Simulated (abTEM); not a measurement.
# Atom columns of KVF₃ along [110]: a STEM simulation

KVF₃ in the cubic space group Pm3̄m, a = 4.168 Å. Multislice simulation (abTEM) with 200 keV electrons focused to a probe of 18 mrad half-angle, through 24 Å of crystal along [110], with the atoms at rest. The potential is that of free atoms plus the change by bonding from a density by PBE in GPAW (a 550 eV cutoff and 5 × 5 × 5 k-points). The annular bright-field detector collects from 9 to 18 mrad. Columns that are equal by symmetry are averaged. Symbols in the lower left quarter mark the atom columns.

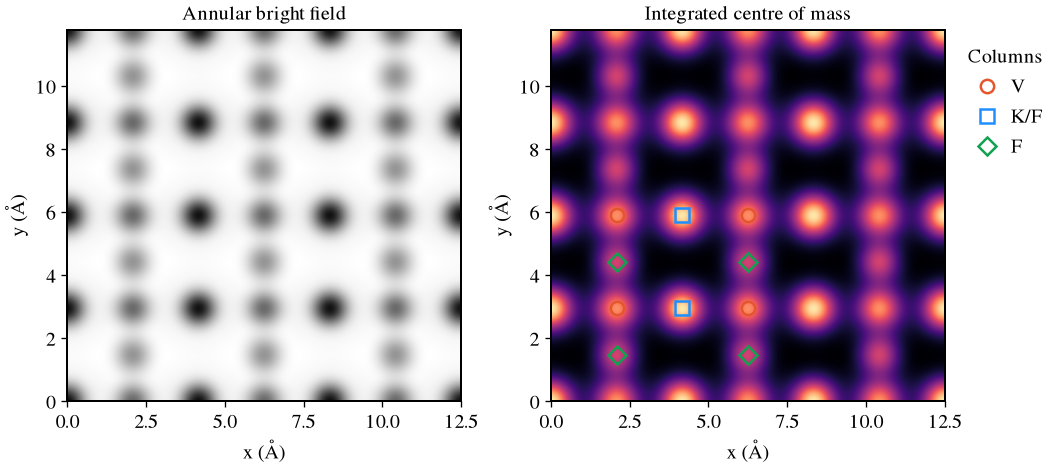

In the annular bright field atoms are dark: the K/F column lies about 24 % under the open gap, V about 15 % and F about 10 %. The integrated centre-of-mass signal is built from the deflection of the beam and is bright on the atoms; here the K/F column is the brightest and F the faintest of the columns. In the length of one repeat the K/F column holds two atoms and the V column one.

The run says nothing on whether this crystal structure is the stable one.

Measured cost: 7.8 s on 1 thread of Intel Xeon at 2.60GHz (Ice Lake), shared host (abTEM, STEM image, KVF3).
